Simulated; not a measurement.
CH₂AlCl₂F

Input

```
basis:
  gaussian: {orbitals: def2-TZVPD}
crystal:
  periodic: [false, false, false]
  atoms:
    - {symbol: C, position_ang: [0.909632, 0.580940, 2.175000]}
    - {symbol: Al, position_ang: [-0.162775, -0.977675, 2.711114]}
    - {symbol: Cl, position_ang: [-2.219521, -0.942687, 3.106141]}
    - {symbol: Cl, position_ang: [-0.062511, 2.110774, 2.078086]}
    - {symbol: F, position_ang: [0.631316, -2.421168, 2.856178]}
    - {symbol: H, position_ang: [1.368116, 0.423755, 1.193835]}
    - {symbol: H, position_ang: [1.725687, 0.757766, 2.882339]}
hamiltonian: {xc: {name: PBE0}}
output: {forces: true, orbitals: {seedname: orbitals}}
```

Command:

```sh
dft run input.yaml --threads 1 --pin off --max-ram 2610MiB --events-out events.jsonl --progress --plain --runs-dir runs
```

Geometry: B3LYP/6-31G*.

These are results of isolated molecule in a Gaussian basis; Kohn-Sham density functional theory, functional PBE0, not measurements.

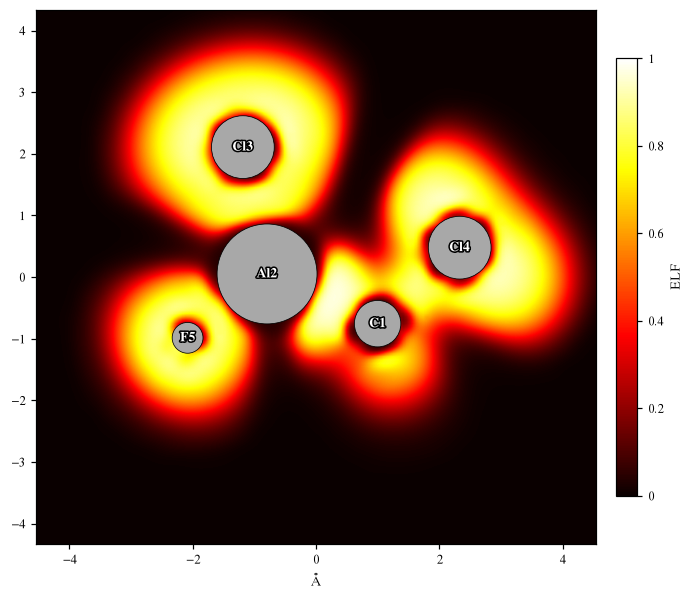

Figure 1. Electron localisation function on the plane of atoms Cl3, Al2 and F5. Grey discs cover the atomic cores.

> What does the map show?

The section cuts through C, Al, Cl and F sites.
Al–F (1.65 Å): the ELF peaks at about 0.85 in the valence shell of F, 0.6 Å from its nucleus, and is about 0.35 at the midpoint.
C–Cl (1.82 Å): the ELF peaks at about 0.85 between the atoms: a covalent bond.
C–Al (1.97 Å): the ELF peaks at about 0.95 between the atoms; a polar covalent bond.
Al–Cl (2.09 Å): the ELF peaks at about 0.85 in the valence shell of Cl, 0.8 Å from its nucleus, and is about 0.80 at the midpoint.
The ELF also peaks beside F5, Cl4 and Cl3, away from the bonds: lone-pair regions.

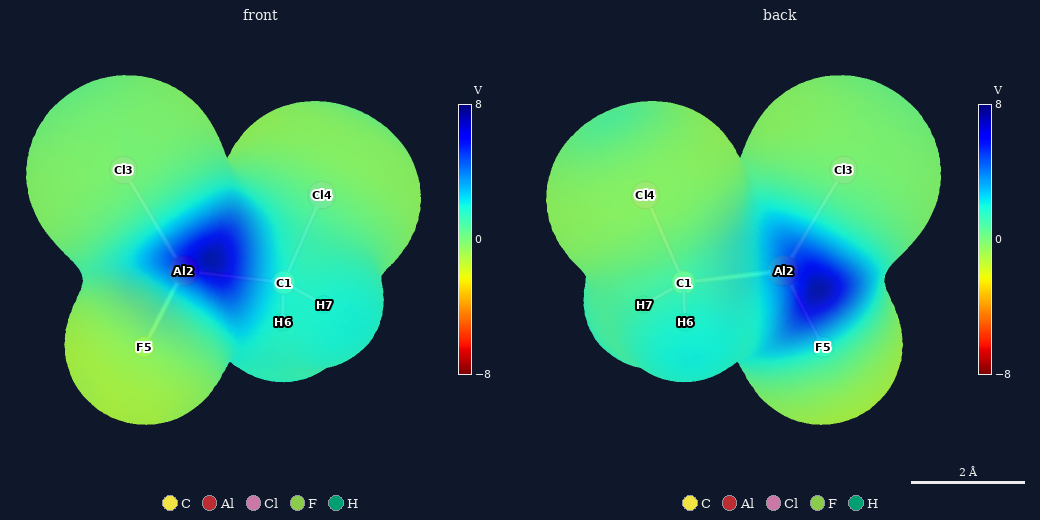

Figure 2. The molecular electrostatic potential painted on the density surface at 0.004 e/bohr³, seen from the front and from behind; the colour scale runs from red (negative) to blue (positive).

> Describe the electrostatic potential map.

The most negative region (about −1.1 V) lies over F5, the most positive (about +7.0 V) over Al2. Cl3 shows a σ-hole: about +0.3 V at the tip opposite its bond, against about −0.2 V on its flanks. Cl4 shows a σ-hole: about +0.8 V at the tip opposite its bond, against about −0.4 V on its flanks.

> How polar is the molecule by this calculation?

Its dipole moment is 1.58 D.

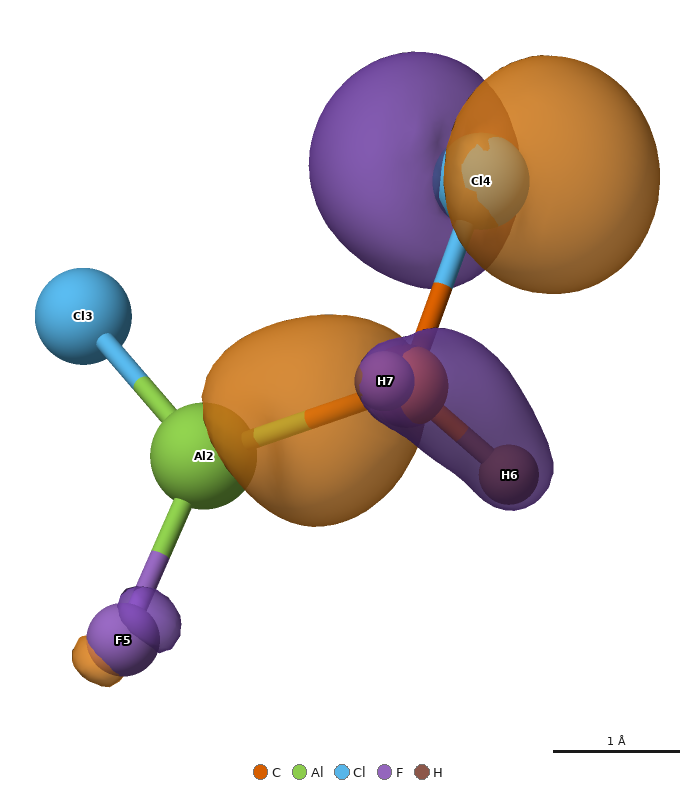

Figure 3. One frontier orbital at ±0.15 Å⁻³ᐟ² (orange and purple are the two phases), seen at a tilt.

> Which orbital is it: HOMO or LUMO?

The HOMO, at −8.27 eV. By Hirshfeld shares it lies mainly on Cl4 (about 65 %), C1 (about 20 %) and Al2 (about 10 %).

Run time: the run behind this (7 atoms in its input) took 23 s (wall time) on one thread of AMD EPYC (Zen 3). The host was shared with other jobs. The program was a development build.
